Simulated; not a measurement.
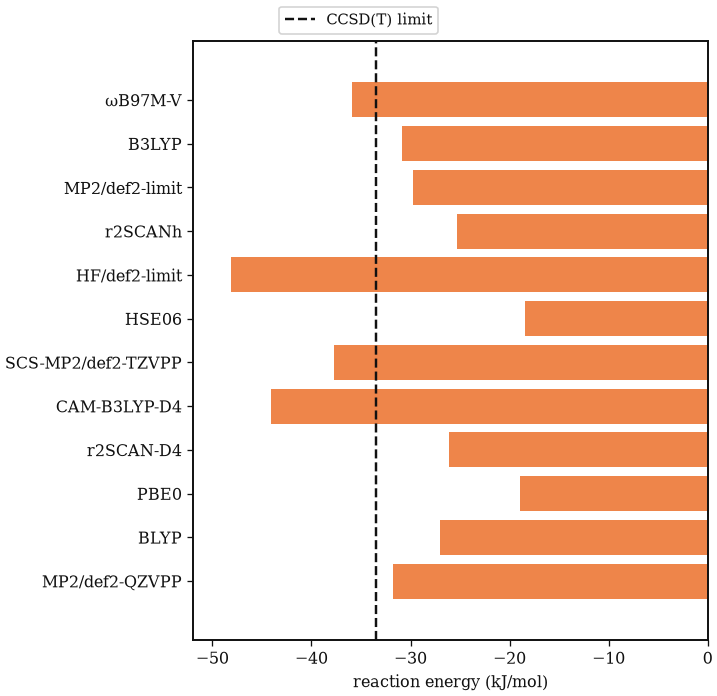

Electronic reaction energy of C₂H₆SSi (CC[Si]S) [singlet] + SiH₄O (O[SiH3]) → C₂H₈OSi₂ (CC[Si]O[SiH3]) [singlet] + H₂S (S) (SMILES in brackets) at several levels (functionals in def2-TZVPP unless a basis is named), isolated molecules at PBE0-D4 triple-zeta geometries, minima by their frequencies, no zero-point or thermal terms. The line is frozen-core CCSD(T) at the basis limit (MP2 extrapolated from triple and quadruple zeta, plus CCSD(T) less MP2 in a smaller set). No dispersion term is added to B3LYP, r2SCANh, HSE06, PBE0 and BLYP. The distance of SCS-MP2/def2-TZVPP and MP2/def2-QZVPP to the limit includes basis error.

What range do the values span, the line included?

From −48.1 kJ/mol (HF/def2-limit) to −18.5 kJ/mol (HSE06).

What do zero-point energy and temperature add?

Zero-point change −8.3 kJ/mol; at 298.15 K and 1 bar the CCSD(T) limit plus thermal terms gives an enthalpy of reaction of −39.2 and a free energy of −38.0 kJ/mol (harmonic PBE0-D4 modes, ideal gas).

Note: one conformer of each flexible molecule.
